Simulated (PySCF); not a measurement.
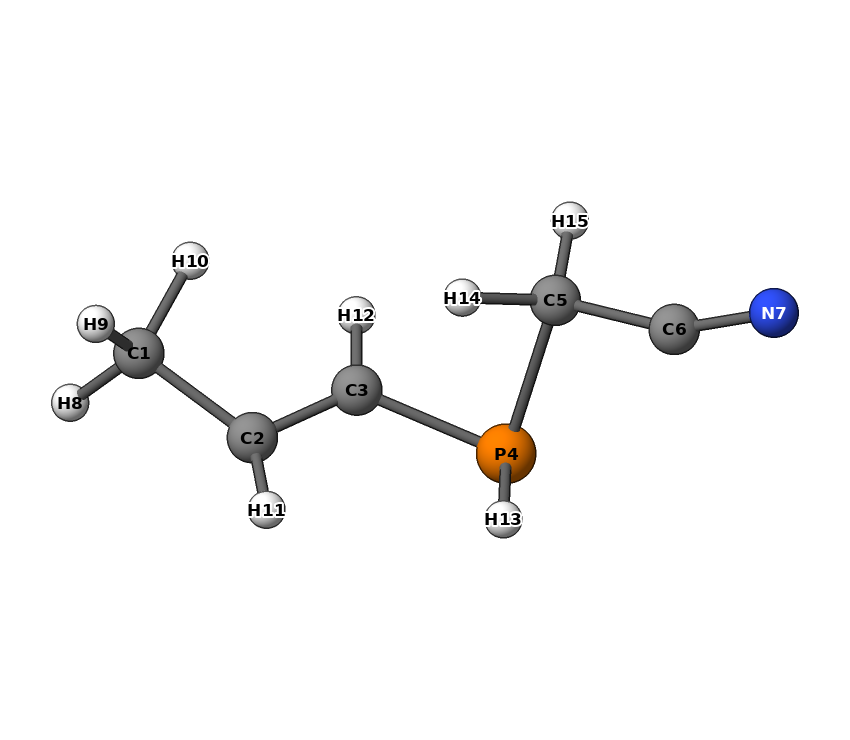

The questions are on isotropic NMR shieldings of the C atoms. Geometry: a distorted geometry made from a computed GFN2-xTB structure, not a minimum. Level of theory: GIAO PBE0/pcSseg-1 NMR shielding, non-relativistic, gas phase (PySCF 2.14.0).

List the isotropic NMR shieldings of the C atoms.

```
atom  σ (ppm)
  C1    127.9
  C2     44.7
  C3     29.4
  C5    144.7
  C6     47.9
```

Run time: the PBE0/pcSseg-1 NMR shielding run behind this (15 atoms in its input) needed 69 s (wall time) on one thread (processor not recorded).
